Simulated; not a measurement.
## Single-point calculation of GaO

System: GaO (8 atoms in the cell).
Method: DFT PBEsol, scalar-relativistic, plane waves, PAW, no spin polarisation.

Figures and captions count atoms from 1; the log counts them from 0 in places.

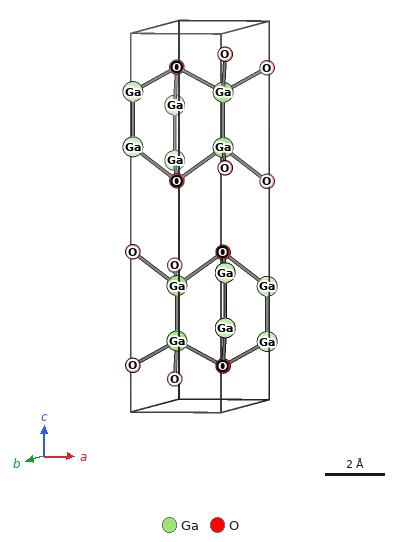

Figure 1. The input geometry (ball-and-stick view of the cell of the calculation, seen at an oblique angle; neighbours outside the cell are drawn fainter). An atom can appear more than once, as a periodic image. Near neighbours in the periodic cell (some may lie outside the picture): Ga has 1 Ga at 1.91 Å and 3 O at 2.04 Å; O has 3 Ga at 2.04 Å.

Input file
```yaml
crystal:
  lattice:
    - [3.074007657, 0.0, 0.0]
    - [-1.5370038285, 2.6621687224, 0.0]
    - [0.0, 0.0, 13.077261157]
  atoms:
    - { symbol: Ga, position: [0.3333333333, 0.6666666667, 0.177] }
    - { symbol: Ga, position: [0.6666666667, 0.3333333333, 0.677] }
    - { symbol: Ga, position: [0.3333333333, 0.6666666667, 0.323] }
    - { symbol: Ga, position: [0.6666666667, 0.3333333333, 0.823] }
    - { symbol: O, position: [0.3333333333, 0.6666666667, 0.6] }
    - { symbol: O, position: [0.6666666667, 0.3333333333, 0.1] }
    - { symbol: O, position: [0.3333333333, 0.6666666667, 0.9] }
    - { symbol: O, position: [0.6666666667, 0.3333333333, 0.4] }
basis:
  ecutwfc: 420
kpoints:
  mp_grid: { grid: [6, 6, 2] }
hamiltonian:
  xc: pbesol
scf:
  occupations: { method: gaussian, width: 0.1 }
output:
  forces: true
  stress: true
  eigenvalues: true
```

Hardware: 4 threads of Intel Xeon @ 2.50GHz (Skylake/Cascade Lake), 189 GiB of memory available, shared host.

Command:
```bash
dft run input.yaml --threads 4 --pin off --max-ram 12288MiB --backend cpu --events-out ev --progress --plain --runs-dir out
```

The program's output
```
Engine: dft, x86_64-unknown-linux-gnu
Pseudopotentials: kind: paw
Pseudopotential: Ga, paw, valence charge 13, recommended cutoff 420 eV (normal), Ga.paw
Pseudopotential: O, paw, valence charge 6, recommended cutoff 420 eV (normal), O.paw
Functional definition: PBEsol
  exchange = pbesol_x
  correlation = pbesol_c
Crystal: 8 atoms, lattice volume = 107.018 Å³
Basis set: ecut = 420 eV, 2083 PW (Γ), exchange–correlation on 48×48×180 points (8 copies of the dense FFT grid, shifted against one another)
Bands: 46, of which v1, the nominal top of the filled ones, is band 38 counted from 1 (37 counted from 0)
Symmetry: 24 space group operations
Space group: P63/mmc (ITA 194), of the structure as read, at distance tolerance 4.7e-5 Å
k-points: 14 of 72
Non-local potential: Ga, projectors of the file, l = 0: 2, l = 1: 2, l = 2: 3, l = 3: 1
Non-local potential: O, projectors of the file, l = 0: 2, l = 1: 2, l = 2: 1
PAW form: soft (Blöchl's): semilocal exchange-correlation on the pseudo side does not see the compensation charge
PAW frozen core: Ga, regenerated for the run's functional, and the local potential with it (the file was generated under x = pbe(κ = 0.804, μ = 0.2195149727645171), c = pbe(β = 0.06672455060314922))
PAW frozen core: O, regenerated for the run's functional, and the local potential with it (the file was generated under x = pbe(κ = 0.804, μ = 0.2195149727645171), c = pbe(β = 0.06672455060314922))
PAW one-centre angular grid: Ga, 590 points (default); XC on 64 Gauss nodes
PAW one-centre angular grid: O, 110 points (default); XC on 64 Gauss nodes
Initial density: superposition of atomic densities (neutral atoms: chi_scale 0, normalization atom), corrected by the library's trained network
Initial wavefunctions: pseudopotential atomic-orbital guess
Functional: x = pbesol(κ = 0.804, μ = 0.12345679012345678), c = pbesol(β = 0.046)
SCF iter   1: F=—  HF=-17212.151435 eV  |F-HF|=—  |Δ(HF+E_count)|=         —  Δρ=1.38e-2  dr2=1.49e-1  ethr=1.77e-3  ⟨swp⟩=6.6  Hψ=2389  notcnv=0
preconditioner: auto → Resta (q_TF=auto, 2.577 Å⁻¹)  ε∞=4.8  [insulator: Δε(μ)=1.484 eV  Ē_g=15.952 eV  σ=0.100 eV  W_gap=1.00  n_scr=40 (ndim 8)  ℏωp=31.3 eV  f_vac=0.123  D(μ)=0.00/eV (n_scr^D=0)  ε∞_Penn≈4.8]
SCF iter   2: F=—  HF=-17212.111828 eV  |F-HF|=—  |Δ(HF+E_count)|=   3.96e-2  Δρ=3.33e-3  dr2=3.33e-2  ethr=1.96e-4  ⟨swp⟩=2.1  Hψ=1248  notcnv=0  defer=41
SCF iter   3: F=—  HF=-17212.106621 eV  |F-HF|=—  |Δ(HF+E_count)|=   5.21e-3  Δρ=1.91e-3  dr2=7.42e-3  ethr=4.38e-5  ⟨swp⟩=2.0  Hψ=739  notcnv=0  defer=14
automatic band count: iteration 3 solves 44 bands in place of 46: the levels show a gap, and the empty bands left out lie too high to hold charge; the band table lists the bands solved (type scf.n_extra_bands for more)
SCF iter   4: F=—  HF=-17212.105148 eV  |F-HF|=—  |Δ(HF+E_count)|=   1.47e-3  Δρ=9.98e-4  dr2=1.90e-3  ethr=9.76e-6  ⟨swp⟩=2.1  Hψ=1078  notcnv=0  defer=14
SCF iter   5: F=—  HF=-17212.104548 eV  |F-HF|=—  |Δ(HF+E_count)|=   6.00e-4  Δρ=3.15e-4  dr2=1.93e-4  ethr=2.50e-6  ⟨swp⟩=2.0  Hψ=1076  notcnv=0  defer=14
SCF iter   6: F=—  HF=-17212.104644 eV  |F-HF|=—  |Δ(HF+E_count)|=   9.63e-5  Δρ=6.97e-5  dr2=9.79e-6  ethr=2.54e-7  ⟨swp⟩=2.0  Hψ=768  notcnv=0  defer=14
SCF iter   7: F=—  HF=-17212.104578 eV  |F-HF|=—  |Δ(HF+E_count)|=   6.60e-5  Δρ=1.81e-5  dr2=4.73e-7  ethr=1.29e-8  ⟨swp⟩=2.1  Hψ=1135  notcnv=0  defer=14
SCF iter   8: F=-17212.104580 eV  HF=-17212.104580 eV  |F-HF|=7.75e-8  |Δ(HF+E_count)|=   1.71e-6  Δρ=4.30e-6  dr2=2.13e-8  ethr=1.32e-10  ⟨swp⟩=8.5  Hψ=2805  notcnv=0
SCF 1 converged in 8 iterations: F = -17212.104580 eV  dr2 = 2.13e-8
  greatest PAW one-centre occupation: 0.996 electrons in one spin orbital (limit 2), on the Ga atom at site 3 (counted from 0), in its partial waves of l = 2
```

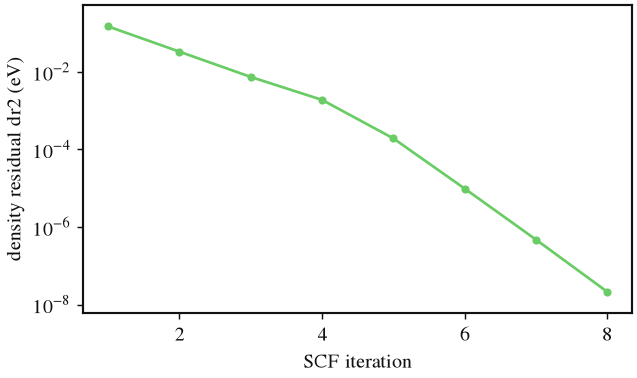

Figure 2. Convergence of the self-consistent field: density residual dr2 against the SCF iteration. The residual falls at every step.

```
SCF converged after 8 iterations
Free energy (F): -17212.104580 eV
Harris-Foulkes:  -17212.104580 eV  (|F-HF|=7.75e-8)
Internal energy: -17212.104580 eV  (E = F + TS)
E sigma→0 (E₀):  -17212.104580 eV
Fermi energy:    7.315360 eV
--- Per-component energies (eV) ---
  E_band       = -291.151495
  E_kinetic    = 1155.808178
  E_local      = -10143.621905  (includes V_loc(G=0)·N_el)
  E_nonlocal   = 1898.642680
  E_hartree    = 4592.439141
  E_xc         = -566.832371
  E_vxc        = -607.728746  (∫ρ·V_xc dr)
  E_paw        = -8401.633720  (= ΣΔE_a)
  E_vpaw       = -1779.143977  (= ΣTr[D̂ρ^β])
  E_aug_tail   = 0.008895  (compensation charges beyond the density's cutoff)
  E_ewald      = -5750.508541
  E_core_change = 3.593063  (= ΣΔE_core)
  E_smearing   = -0.000000  (= −TS)
  E_closure    = 0.000000  (closes the sum)
  Σ components = -17212.104580   (vs F -17212.104580, Δ=0.00e0)
--- Forces (eV/Å), atoms counted from 1 ---
  atom   1  Ga    -0.00000000    -0.00000000   -13.10403526
  atom   2  Ga     0.00000000     0.00000000   -13.10403526
  atom   3  Ga    -0.00000000    -0.00000000    13.10403526
  atom   4  Ga     0.00000000     0.00000000    13.10403526
  atom   5  O      0.00000000    -0.00000000     2.87970635
  atom   6  O     -0.00000000     0.00000000     2.87970635
  atom   7  O      0.00000000    -0.00000000    -2.87970635
  atom   8  O     -0.00000000     0.00000000    -2.87970635
  max |Σ_I F_I| component: 3.55e-15 eV/Å
--- Stress (GPa, compression-positive) ---
      -11.566395       0.000000       0.000000
        0.000000     -11.566395       0.000000
        0.000000       0.000000      41.464780
  P = ⅓ Tr σ = 6.1107 GPa (61.107 kbar)
--- Band table (eV; the first three rows and the last of 14) ---
  k-point 0: bands = ["-11.1997", "-11.0514", "-11.0313", "-10.8743", "-8.7587", "-8.7539", "-8.0735", "-8.0735", "-8.0733", "-8.0733", "-7.6834", "-7.6834", "-7.6834", "-7.6834", "-7.5073", "-7.5073", "-7.5072", "-7.5072", "-7.1083", "-7.1083", "-7.1080", "-7.1080", "-6.9645", "-6.9413", "-2.2293", "-2.0932", "3.2008", "3.8896", "5.4114", "5.4114", "5.4158", "5.4821", "5.4821", "5.5017", "5.5017", "5.5723", "5.5723", "6.5621", "8.5815", "9.5346", "11.6569", "12.0315", "15.4835", "15.4835"]
  k-point 1: bands = ["-11.1544", "-11.1544", "-10.9240", "-10.9240", "-8.7562", "-8.7562", "-8.0734", "-8.0734", "-8.0734", "-8.0734", "-7.6834", "-7.6834", "-7.6834", "-7.6834", "-7.5072", "-7.5072", "-7.5072", "-7.5072", "-7.1081", "-7.1081", "-7.1081", "-7.1081", "-6.9530", "-6.9530", "-2.1623", "-2.1623", "3.4902", "3.4902", "5.4344", "5.4344", "5.4344", "5.4344", "5.5492", "5.5492", "5.5492", "5.5492", "5.9952", "5.9952", "9.0863", "9.0863", "11.8661", "11.8661", "15.5013", "15.5013"]
  k-point 2: bands = ["-11.0382", "-10.9056", "-10.9019", "-10.7638", "-8.7493", "-8.7455", "-8.0860", "-8.0848", "-8.0845", "-8.0844", "-7.6592", "-7.6548", "-7.6291", "-7.6290", "-7.4703", "-7.4669", "-7.4637", "-7.4636", "-7.1160", "-7.1156", "-7.0828", "-7.0826", "-6.9112", "-6.8878", "-1.7772", "-1.6755", "3.2577", "3.3898", "4.1956", "4.3735", "4.4393", "5.0494", "5.1353", "5.2315", "5.2827", "5.3809", "5.8185", "6.4774", "9.8900", "10.4197", "12.1098", "12.4505", "13.2755", "13.3503"]
  k-point 13: bands = ["-10.5129", "-10.5129", "-10.4478", "-10.4478", "-8.7165", "-8.7165", "-8.2130", "-8.2130", "-8.0446", "-8.0446", "-7.5647", "-7.5647", "-7.3900", "-7.3900", "-7.2627", "-7.2627", "-7.2046", "-7.2046", "-7.0746", "-7.0746", "-6.8311", "-6.8311", "-6.5988", "-6.5988", "0.2905", "0.2905", "1.9298", "1.9298", "2.1513", "2.1513", "3.1483", "3.1483", "3.8940", "3.8940", "4.7353", "4.7353", "5.2136", "5.2136", "8.5949", "8.5949", "10.3472", "10.3472", "13.5437", "13.5437"]
```

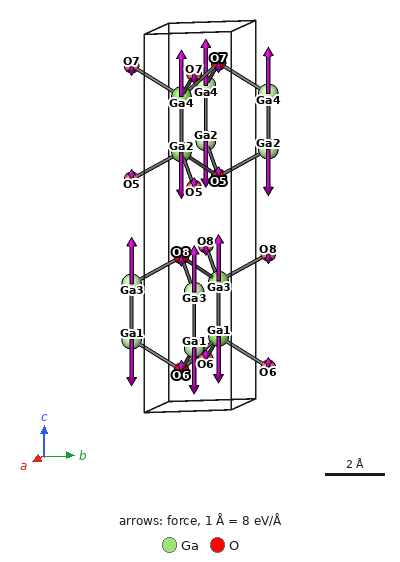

Figure 3. Forces on the atoms as pink arrows (ball-and-stick view of the cell of the calculation, seen slightly off an axis; neighbours outside the cell are drawn fainter; atoms are numbered from 1 in the order of the input). The largest act on all 4 Ga atoms (13.10 eV/Å). The geometry is not a stationary point of this energy.

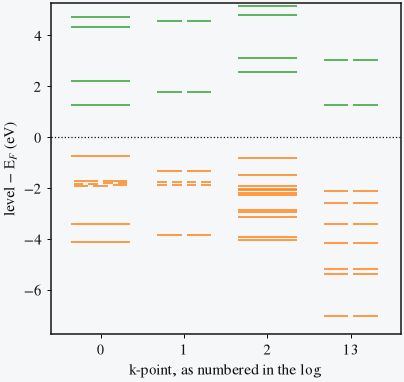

Figure 4. Kohn–Sham levels near the Fermi level (dotted) at the few k-points that the log prints; levels within 0.02 eV of each other stand side by side. Among these points the highest filled and lowest empty levels are 2.02 eV apart; the gap on the full mesh, 1.51 eV, has an edge at a point that isn't printed.

Key numbers

| quantity | value |
| --- | --- |
| outcome | converged |
| space group (tolerance 0.01 Å) | P6₃/mmc (194) |
| electrons treated | 76 |
| free energy | −17212.1046 eV |
| Fermi energy | 7.315 eV |
| gap on the k-point mesh | 1.51 eV |
| pressure | 6.11 GPa |
| largest force (length of the vector) | 13.104 eV/Å |
| wall time | 3 s (CPU time 9.3 s) |
| peak memory | 0.48 GiB |
